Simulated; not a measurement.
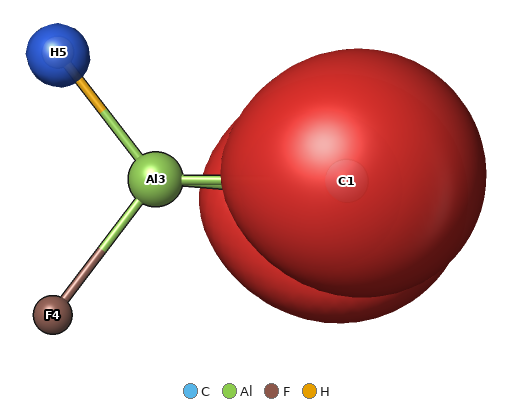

C₂HAlF (SMILES [F][AlH-]1[C][C]1) (charge −1). The HOMO at ±0.1 Å⁻³ᐟ² (blue and red are the two phases), seen across its widest extent.

Geometry: PBE0-D3(BJ)/def2-SVPD.

Method: isolated molecule in a Gaussian basis; Kohn-Sham density functional theory, functional PBE0.

```xyz
5

C    -0.5535    1.4541    0.4224
C    -1.3043    0.5753   -0.0991
Al    0.4908   -0.1919    0.1509
F     1.6085   -0.3816   -1.1388
H     0.9494   -1.2477    1.2700
```

What is the character of this orbital?

Answer. By Hirshfeld shares it lies mainly on C1 (about 45 %) and C2 (about 45 %). Its energy is −1.84 eV.

The run behind this (5 atoms in its input) needed 5.7 s of wall time on one thread of Arm Neoverse V1. The host was shared, so the time is rough. The program was a development build.
